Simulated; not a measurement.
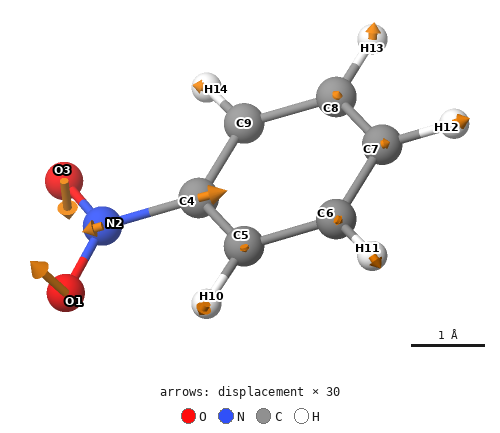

A relaxation of C₆H₅NO₂. The starting structure is drawn; orange arrows show the displacements, 30 times their true length. The two geometries are superimposed by the best rigid fit.

Style: ball-and-stick. Shown from a free direction.

The start comes from GFN2-xTB.

Method: RKS PBE0-D4/def2-TZVP.

Input
```yaml
crystal:
  periodic: [false, false, false]
  atoms:
    - {symbol: O, position_ang: [2.688610, -1.321970, -0.631850]}
    - {symbol: N, position_ang: [1.786310, -1.445730, 0.168650]}
    - {symbol: O, position_ang: [1.755920, -2.276990, 1.050820]}
    - {symbol: C, position_ang: [0.668470, -0.539290, 0.063210]}
    - {symbol: C, position_ang: [0.682640, 0.449980, -0.911950]}
    - {symbol: C, position_ang: [-0.391880, 1.313890, -1.007340]}
    - {symbol: C, position_ang: [-1.465320, 1.185370, -0.138380]}
    - {symbol: C, position_ang: [-1.470990, 0.193740, 0.831680]}
    - {symbol: C, position_ang: [-0.402100, -0.675680, 0.938410]}
    - {symbol: H, position_ang: [1.531880, 0.525010, -1.573770]}
    - {symbol: H, position_ang: [-0.393350, 2.087140, -1.759890]}
    - {symbol: H, position_ang: [-2.302800, 1.862020, -0.217470]}
    - {symbol: H, position_ang: [-2.309120, 0.098690, 1.504470]}
    - {symbol: H, position_ang: [-0.378270, -1.456170, 1.683420]}
basis:
  gaussian: {orbitals: def2-TZVP}
hamiltonian: {xc: pbe0, dispersion: d4}
relax: {f_tol: 0.005, max_steps: 150}
```

Run as
```bash
dft run in.yaml --threads 2 --pin off --events-out ev --progress --plain --max-ram 32768MiB --backend cuda --devices 0, --max-vram 18GiB
```

**What happened in the run?**

O1 moves most after the best rigid fit: 0.028 Å. Largest moves by element: O 0.028 Å, C 0.014 Å, N 0.010 Å, H 0.008 Å. Some distances before and after: N2–C4 1.443 → 1.467 Å, C4–C5 1.389 → 1.384 Å. After 4 geometry steps the energy has fallen by 0.011 eV. The largest force component goes from 0.74 to 0.00092 eV/Å.

Timing: the PBE0-D4/def2-TZVP relaxation behind this (14 atoms in its input) took 23 s (wall time) on one NVIDIA H100 GPU, with 2 threads of AMD EPYC 7R13. The host and GPU were shared, so the time is rough. The program was a development build.
